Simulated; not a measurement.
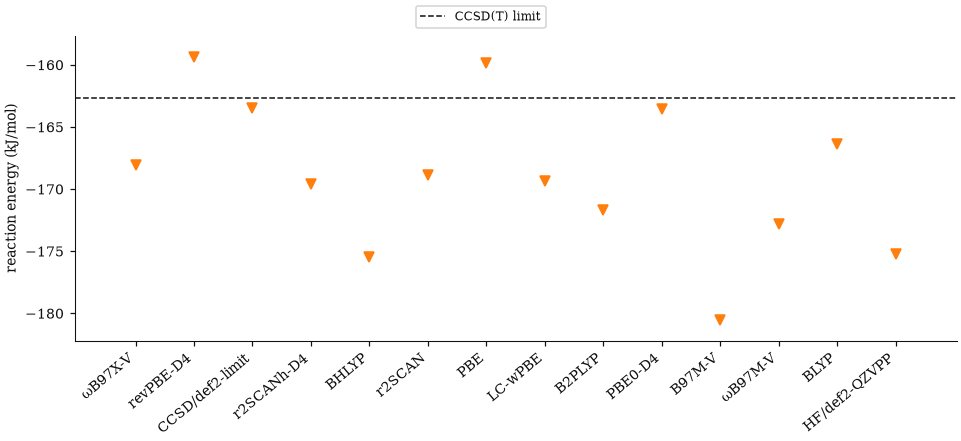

Electronic reaction energy of AlBH₃Cl ([AlH2][BH]Cl) + NH₃ (N) → BNH₃Cl (NBCl) + AlH₃ ([AlH3]) (SMILES in brackets) at several levels (functionals in def2-TZVPP unless a basis is named), isolated molecules at PBE0-D4 triple-zeta geometries, minima by their frequencies, no zero-point or thermal terms. The line is frozen-core CCSD(T) at the basis limit (MP2 extrapolated from triple and quadruple zeta, plus CCSD(T) less MP2 in a smaller set). B2PLYP holds a correlation term that converges slowly with the basis, so part of the distance to the limit is basis error. No dispersion term is added to BHLYP, r2SCAN, PBE, LC-wPBE, B2PLYP and BLYP.

Q: What do zero-point energy and temperature add?

A: Zero-point change −2.0 kJ/mol; at 298.15 K and 1 bar the CCSD(T) limit plus thermal terms gives an enthalpy of reaction of −168.0 and a free energy of −161.2 kJ/mol (harmonic PBE0-D4 modes, ideal gas).

Q: Which level comes closest to the line (CCSD(T) limit), and which misses most?

A: Closest CCSD/def2-limit (−163.5 kJ/mol), against −162.7 kJ/mol; farthest B97M-V (−180.5 kJ/mol).
